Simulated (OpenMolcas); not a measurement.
Run report: C$_{2}$Cl$_{2}$O$_{2}$ (charge +1), single-point calculation (part 1 of 3)

C$_{2}$Cl$_{2}$O$_{2}$ (oxalyl chloride), charge +1, multiplicity 2, computed with CASPT2/ANO-XS-VDZP, DKH2 (OpenMolcas 26.06).

The geometry is that of the parent species in another charge or spin state. The geometry comes from this level: GFN2-xTB.

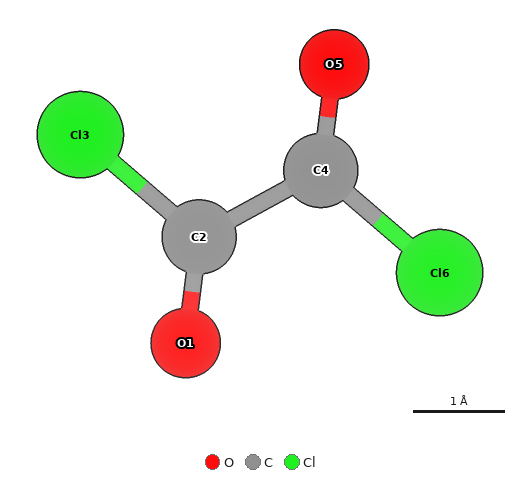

Figure 1. The structure (ball-and-stick view, seen on its broad side; atoms are numbered from 1 in the order of the input).

Input file
```
* C2Cl2O2 CASPT2

&GATEWAY
  Coord
  6
  angstrom
  O       -0.670180       0.059580      -1.613040
  C       -0.362030      -0.380690      -0.557540
  Cl      -0.684020      -2.010680      -0.068200
  C        0.363500       0.380170       0.556770
  O        0.683120      -0.063730       1.607450
  Cl       0.669620       2.015350       0.074560
  Basis = ANO-XS-VDZP
  Group = NoSym
  RICD

&SEWARD
  Relativistic = R02E00

&RASSCF
  FileOrb = $CurrDir/step2.RasOrb
  Spin = 2
  Nactel = 7 0 0
  Inactive = 27
  Ras2 = 6
  OrbListing = Nothing
  OrbAppear = Compact

&CASPT2
  Sig2 = 0.3
```

Hardware: 1 thread of Arm Neoverse V1, 24 GiB of memory available, shared host.

Launched with:
```bash
export MOLCAS_MEM=1860
pymolcas step8.input > step8.log
```

Output
```
--- Start Module: gateway ---

                                              &GATEWAY

                       available to each process: 1.9 GB of memory, 1 thread

++    Symmetry information:
      ---------------------

                    Character Table for C1

                             E
                    a        1  x, y, xy, Rz, z, xz, Ry, yz, Rx, I
--

++    Basis set information:
      ----------------------

      Basis set label: O.ANO-XS...3S2P1D.

      Electronic valence basis set:
      ------------------
      Associated Effective Charge   8.000000 au
      Associated Actual Charge      8.000000 au
      Nuclear Model: Finite nucleus - Gaussian distribution
        Gaussian exponent, Xi/bohr**(-2):  5.86314E+08

      Shell  nPrim  nBasis  Cartesian Spherical Contaminant
         s       8       3        X
         p       4       2        X
         d       1       1                 X

      Basis set label: C.ANO-XS...3S2P1D.

      Electronic valence basis set:
      ------------------
      Associated Effective Charge   6.000000 au
      Associated Actual Charge      6.000000 au
      Nuclear Model: Finite nucleus - Gaussian distribution
        Gaussian exponent, Xi/bohr**(-2):  6.80775E+08

      Shell  nPrim  nBasis  Cartesian Spherical Contaminant
         s       8       3        X
         p       4       2        X
         d       1       1                 X

      Basis set label: CL.ANO-XS...4S3P1D.

      Electronic valence basis set:
      ------------------
      Associated Effective Charge  17.000000 au
      Associated Actual Charge     17.000000 au
      Nuclear Model: Finite nucleus - Gaussian distribution
        Gaussian exponent, Xi/bohr**(-2):  3.84638E+08

      Shell  nPrim  nBasis  Cartesian Spherical Contaminant
         s      11       4        X
         p       7       3        X
         d       1       1                 X

      Basis set label: C.ANO-XS...3S2P1D.

      Electronic valence basis set:
      ------------------
      Associated Effective Charge   6.000000 au
      Associated Actual Charge      6.000000 au
      Nuclear Model: Finite nucleus - Gaussian distribution
        Gaussian exponent, Xi/bohr**(-2):  6.80775E+08

      Shell  nPrim  nBasis  Cartesian Spherical Contaminant
         s       8       3        X
         p       4       2        X
         d       1       1                 X

      Basis set label: O.ANO-XS...3S2P1D.

      Electronic valence basis set:
      ------------------
      Associated Effective Charge   8.000000 au
      Associated Actual Charge      8.000000 au
      Nuclear Model: Finite nucleus - Gaussian distribution
        Gaussian exponent, Xi/bohr**(-2):  5.86314E+08

      Shell  nPrim  nBasis  Cartesian Spherical Contaminant
         s       8       3        X
         p       4       2        X
         d       1       1                 X

      Basis set label: CL.ANO-XS...4S3P1D.

      Electronic valence basis set:
      ------------------
      Associated Effective Charge  17.000000 au
      Associated Actual Charge     17.000000 au
      Nuclear Model: Finite nucleus - Gaussian distribution
        Gaussian exponent, Xi/bohr**(-2):  3.84638E+08

      Shell  nPrim  nBasis  Cartesian Spherical Contaminant
         s      11       4        X
         p       7       3        X
         d       1       1                 X
--

++    Molecular structure info:
      -------------------------

                    ************************************************
                    **** Cartesian Coordinates / bohr, angstrom ****
                    ************************************************

     Center  Label                x              y              z                     x              y              z
        1      O1              -1.266457       0.112590      -3.048204             -0.670180       0.059580      -1.613040
        2      C2              -0.684138      -0.719400      -1.053598             -0.362030      -0.380690      -0.557540
        3      CL3             -1.292610      -3.799635      -0.128879             -0.684020      -2.010680      -0.068200
        4      C4               0.686915       0.718417       1.052143              0.363500       0.380170       0.556770
        5      O5               1.290910      -0.120432       3.037640              0.683120      -0.063730       1.607450
        6      CL6              1.265398       3.808460       0.140898              0.669620       2.015350       0.074560

                    ***************************************
                    *    InterNuclear Distances / bohr    *
                    ***************************************

               1 O1            2 C2            3 CL3           4 C4            5 O5            6 CL6
    1 O1       0.000000
    2 C2       2.238248        0.000000
    3 CL3      4.881459        3.273101        0.000000
    4 C4       4.582088        2.895039        5.072093        0.000000
    5 O5       6.605446        4.582336        5.498905        2.238454        0.000000
    6 CL6      5.499101        5.072378        8.031145        3.273129        4.881389        0.000000

                    *******************************************
                    *    InterNuclear Distances / angstrom    *
                    *******************************************

               1 O1            2 C2            3 CL3           4 C4            5 O5            6 CL6
    1 O1       0.000000
    2 C2       1.184430        0.000000
    3 CL3      2.583157        1.732050        0.000000
    4 C4       2.424737        1.531988        2.684036        0.000000
    5 O5       3.495452        2.424868        2.909895        1.184539        0.000000
    6 CL6      2.909999        2.684187        4.249899        1.732065        2.583120        0.000000

                    **************************************
                    *    Valence Bond Angles / degree    *
                    **************************************
                          Atom centers                 Phi
                      1 O1       2 C2       4 C4       125.93
                      2 C2       4 C4       5 O5       125.93

           ***************************************************************
           *              Valence Dihedral Angles / degree               *
           ***************************************************************
                    Atom centers                       Phi1     Phi2     Theta
           1 O1       2 C2       4 C4       5 O5        125.93   125.93  -179.23
--

            Nuclear Potential Energy            329.67810583 au

--- Stop Module: gateway /rc=_RC_ALL_IS_WELL_ ---

--- Start Module: seward ---

                                              &SEWARD

                       available to each process: 1.9 GB of memory, 1 thread

               SEWARD will generate:
                  Multipole Moment integrals up to order  2
                  Kinetic Energy integrals
                  Nuclear Attraction integrals (finite nuclei - Gaussian type)
                  One-Electron Hamiltonian integrals
                  Velocity integrals
                  Relativistic Douglas-Kroll-Hess integrals:
                    - Parametrization         : EXP
                    - DKH order of Hamiltonian: 2
                    - DKH order of Properties : 0
                         - multipole moment operators
                         - electric potential operators
                         - contact operators
                  Orbital angular momentum around ( -0.0042   0.0014   0.0019 )
                  Velocity quadrupole around ( -0.0042   0.0014   0.0019 )
                  RI decomposed two-electron repulsion integrals stored Cholesky style
                   - acCD auxiliary basis
                   - CD Threshold:   1.00E-04

                   Integrals are discarded if absolute value <: 1.00E-14
                   Integral cutoff threshold is set to       <: 1.00E-16

            Nuclear Potential Energy            329.67810583 au

      Basis set specifications :
      Symmetry species         a
      Basis functions           92

--- Stop Module: seward /rc=_RC_ALL_IS_WELL_ ---
--- Module seward spent 1 second ---

--- Start Module: rasscf ---

                                              &RASSCF

                       available to each process: 1.9 GB of memory, 1 thread

      Header of the ONEINT file:
      --------------------------

      OrdInt status: non-squared

      Cartesian coordinates in angstrom:
      -----------------------------------------------------
      No.  Label        X            Y            Z
      -----------------------------------------------------
       1   O1        -0.67018000   0.05958000  -1.61304000
       2   C2        -0.36203000  -0.38069000  -0.55754000
       3   CL3       -0.68402000  -2.01068000  -0.06820000
       4   C4         0.36350000   0.38017000   0.55677000
       5   O5         0.68312000  -0.06373000   1.60745000
       6   CL6        0.66962000   2.01535000   0.07456000
      -----------------------------------------------------
      Nuclear repulsion energy =  329.67810583

++    Wave function specifications:
      -----------------------------

      Number of closed shell electrons          54
      Number of electrons in active shells       7
      Max number of holes in RAS1 space          0
      Max nr of electrons in RAS3 space          0
      Number of inactive orbitals               27
      Number of active orbitals                  6
      Number of secondary orbitals              59
      Spin quantum number                      0.5
      State symmetry                             1
--

++    Orbital specifications:
      -----------------------

      Symmetry species                           1
                                                 a
      Frozen orbitals                            0
      Inactive orbitals                         27
      Active orbitals                            6
      RAS1 orbitals                              0
      RAS2 orbitals                              6
      RAS3 orbitals                              0
      Secondary orbitals                        59
      Deleted orbitals                           0
      Number of basis functions                 92
--

++    CI expansion specifications:
      ----------------------------

      Number of CSFs                           210
      Number of determinants                   300
      Number of root(s) required                 1
      Root chosen for geometry opt.              1
      CI root used                               1

      highest root included in the CI            1
      max. size of the explicit Hamiltonian    200
--

++    Optimization specifications:
      ----------------------------

      RASSCF algorithm: LK RI/DF
      Maximum number of macro iterations       200
      Maximum number of SX iterations          100
      Threshold for RASSCF energy            1.000E-08
      Threshold for max MO rotation          1.000E-01
      Threshold for max BLB element          1.000E-04
      Level shift parameter                  5.000E-01
      Make Quasi-Newton update
--

      The MO-coefficients are taken from the file:
      step2.RasOrb
      Title: RASSCF average (pseudo-natural) orbitals

      Total molecular charge    1.00

      ************************************************************************************************************************
      *                                            Wave function control section                                             *
      ************************************************************************************************************************

                                         RASSCF iterations: Energy and convergence statistics
                                         ----------------------------------------------------

          iter iter root      energy       change     param      element    value   shift minimum  type update hh:mm:ss
 Nr of preliminary CI iterations:   1
      Total energies have been shifted. Add                -1000.00 au
        1   1   51    1  -146.84878020    0.00E+00   8.85E-02   20  34 1 -9.04E-02*  0.51   0.00    SX    NO    0:00:00
        2   3   15    1  -146.89614751   -4.74E-02*  6.41E-02   24  31 1  3.26E-02*  0.43   0.00    SX    NO    0:00:00
        3   1   12    1  -146.90251041   -6.36E-03*  4.34E-02   24  31 1  2.41E-02*  0.43   0.00    SX    NO    0:00:00
        4   3   12    1  -146.90511913   -2.61E-03*  3.07E-02   24  31 1  1.72E-02*  0.42   0.00    SX    NO    0:00:00
        5   3   12    1  -146.90634702   -1.23E-03*  3.94E-02   24  31 1  1.27E-02*  0.42   2.50    LS   YES    0:00:00
        6   3   12    1  -146.90731525   -9.68E-04*  3.12E-02   24  31 1  6.97E-03*  0.41   1.89    LS   YES    0:00:00
        7   3   12    1  -146.90759581   -2.81E-04* -1.29E-02   22  34 1 -4.78E-03*  0.41   1.15    QN   YES    0:00:00
        8   3   12    1  -146.90779996   -2.04E-04* -1.70E-02   26  35 1 -3.07E-03*  0.41   2.40    LS   YES    0:00:00
        9   3   11    1  -146.90791681   -1.17E-04*  1.61E-02   30  40 1  2.74E-03*  0.41   1.17    QN   YES    0:00:00
       10   3   12    1  -146.90796646   -4.96E-05*  4.03E-02   23  31 1  9.10E-04*  0.41   1.46    QN   YES    0:00:00
       11   3   12    1  -146.90802215   -5.57E-05*  1.99E-01*  23  31 1  1.47E-03*  0.41   1.37    QN   YES    0:00:00
       12   4   14    1  -146.90839555   -3.73E-04* -3.87E-02   30  40 1 -6.10E-03*  0.41   1.37    QN   YES    0:00:00
       13   3   14    1  -146.90823989    1.56E-04* -2.45E-01*  30  40 1 -7.78E-03*  0.41  -0.50    QN   YES    0:00:00
       14   4   42    1  -146.90629243    1.95E-03*  2.65E-01*  19  38 1  3.17E-02*  0.40   0.39    QN   YES    0:00:00
       15   3   45    1  -146.91028683   -3.99E-03* -4.01E-01*  30  85 1 -2.08E-02*  0.39   2.50    QN   YES    0:00:00
       16   4   47    1  -146.92156142   -1.13E-02*  1.03E-01*   4  31 1 -2.21E-02*  0.36   1.09    QN   YES    0:00:00
       17   3   37    1  -146.91858459    2.98E-03*  9.95E-02   24  31 1  2.27E-02*  0.38   0.08    SX   YES    0:00:00
       18   3   30    1  -146.92467922   -6.09E-03*  3.27E-01*  24  31 1  2.42E-02*  0.37   2.50    QN   YES    0:00:00
       19   4   80    1  -146.94027189   -1.56E-02*  8.92E-02    4  31 1 -4.48E-02*  0.33   0.87    QN   YES    0:00:00
       20   3  101    1  -146.94681534   -6.54E-03*  2.93E-01*   4  31 1 -3.52E-02*  0.34   1.88    QN   YES    0:00:00
       21   3   83    1  -146.95800286   -1.12E-02*  8.05E-02   26  34 1 -3.28E-02*  0.38   1.04    QN   YES    0:00:00
       22   3  101    1  -146.96404616   -6.04E-03* -6.54E-02   19  38 1  3.69E-02*  0.39   1.15    QN   YES    0:00:00
       23   3   36    1  -146.96421168   -1.66E-04* -6.97E-02   19  38 1  4.23E-02*  0.39   0.54    SX   YES    0:00:00
       24   3   23    1  -146.97775183   -1.35E-02* -3.60E-02   26  34 1 -2.30E-02*  0.38   1.58    LS   YES    0:00:00
       25   3   29    1  -146.98012594   -2.37E-03*  3.93E-02   26  34 1 -1.76E-02*  0.37   1.19    QN   YES    0:00:00
       26   3   27    1  -146.98150092   -1.37E-03* -3.74E-02   26  34 1 -6.01E-03*  0.37   1.05    QN   YES    0:00:00
       27   3   27    1  -146.98186371   -3.63E-04* -2.35E-02   31  87 1 -5.18E-03*  0.37   0.68    QN   YES    0:00:00
       28   3   27    1  -146.98207107   -2.07E-04*  7.02E-03   31  85 1 -7.64E-03*  0.37   0.88    QN   YES    0:00:00
       29   3   27    1  -146.98203063    4.04E-05* -1.02E-02   31  85 1 -8.83E-03*  0.37   0.08    SX   YES    0:00:00
       30   3   27    1  -146.98224982   -2.19E-04* -9.65E-03   31  85 1 -3.37E-03*  0.37   1.98    LS   YES    0:00:00
       31   3   27    1  -146.98231965   -6.98E-05* -2.11E-02    3  28 1 -2.11E-03*  0.37   1.01    QN   YES    0:00:00
       32   3   27    1  -146.98239598   -7.63E-05* -5.17E-02   24  31 1  1.22E-03*  0.37   2.37    QN   YES    0:00:00
       33   3   27    1  -146.98251240   -1.16E-04* -5.94E-02   24  33 1 -2.47E-03*  0.37   1.75    QN   YES    0:00:00
       34   3   27    1  -146.98260956   -9.72E-05* -5.41E-02   31  85 1 -3.10E-03*  0.37   1.73    QN   YES    0:00:00
       35   3   27    1  -146.98268715   -7.76E-05*  4.01E-02   31  85 1 -3.27E-03*  0.37   1.67    QN   YES    0:00:00
       36   3   27    1  -146.98274294   -5.58E-05*  2.65E-02   31  87 1 -2.62E-03*  0.37   1.70    QN   YES    0:00:00
       37   3   27    1  -146.98277581   -3.29E-05*  1.62E-02    4  28 1 -2.22E-03*  0.37   1.60    QN   YES    0:00:00
       38   3   27    1  -146.98279425   -1.84E-05*  1.78E-02    4  28 1 -2.15E-03*  0.37   1.77    QN   YES    0:00:00
       39   3   27    1  -146.98281088   -1.66E-05*  2.20E-02    4  28 1 -1.91E-03*  0.37   1.86    QN   YES    0:00:00
       40   3   26    1  -146.98282765   -1.68E-05*  2.23E-02   16  28 1 -1.91E-03*  0.37   1.76    QN   YES    0:00:00
       41   3   26    1  -146.98284140   -1.37E-05*  1.51E-02   26  38 1 -2.03E-03*  0.37   1.67    QN   YES    0:00:00
       42   3   26    1  -146.98284906   -7.66E-06*  5.20E-03   26  38 1 -2.35E-03*  0.37   1.44    QN   YES    0:00:00
       43   3   26    1  -146.98285092   -1.86E-06*  7.62E-04   26  38 1 -2.55E-03*  0.37   1.10    QN   YES    0:00:00
       44   3   27    1  -146.98285035    5.72E-07*  2.44E-03   26  38 1 -2.55E-03*  0.37  -0.50    SX   YES    0:00:00
       45   3   26    1  -146.98291213   -6.18E-05* -3.77E-02   26  38 1 -1.30E-03*  0.37   1.86    QN   YES    0:00:00
       46   3   26    1  -146.98296314   -5.10E-05*  2.88E-02   22  34 1 -5.19E-04*  0.37   1.45    QN   YES    0:00:00
       47   3   26    1  -146.98297948   -1.63E-05*  1.97E-02   20  34 1  5.74E-04*  0.37   1.57    QN   YES    0:00:00
       48   3   26    1  -146.98299090   -1.14E-05*  1.91E-02   20  34 1  6.66E-04*  0.37   1.96    QN   YES    0:00:00
       49   3   26    1  -146.98300424   -1.33E-05* -1.29E-02   20  34 1  7.82E-04*  0.37   1.79    QN   YES    0:00:00
       50   3   25    1  -146.98301677   -1.25E-05* -1.24E-02   20  34 1  8.45E-04*  0.37   1.84    QN   YES    0:00:00
       51   3   25    1  -146.98302748   -1.07E-05* -1.06E-02    4  28 1 -1.06E-03*  0.37   1.67    QN   YES    0:00:00
       52   3   25    1  -146.98303515   -7.67E-06* -8.32E-03    4  28 1 -1.08E-03*  0.37   1.73    QN   YES    0:00:00
       53   3   25    1  -146.98304071   -5.56E-06* -5.29E-03    4  28 1 -9.31E-04*  0.37   1.67    QN   YES    0:00:00
       54   3   24    1  -146.98304474   -4.03E-06* -6.35E-03    4  28 1 -6.67E-04*  0.37   1.70    QN   YES    0:00:00
```

The OpenMolcas run behind this (6 atoms in its input) took 40 s of wall time on one thread of Arm Neoverse V1. The machine was shared with other jobs.
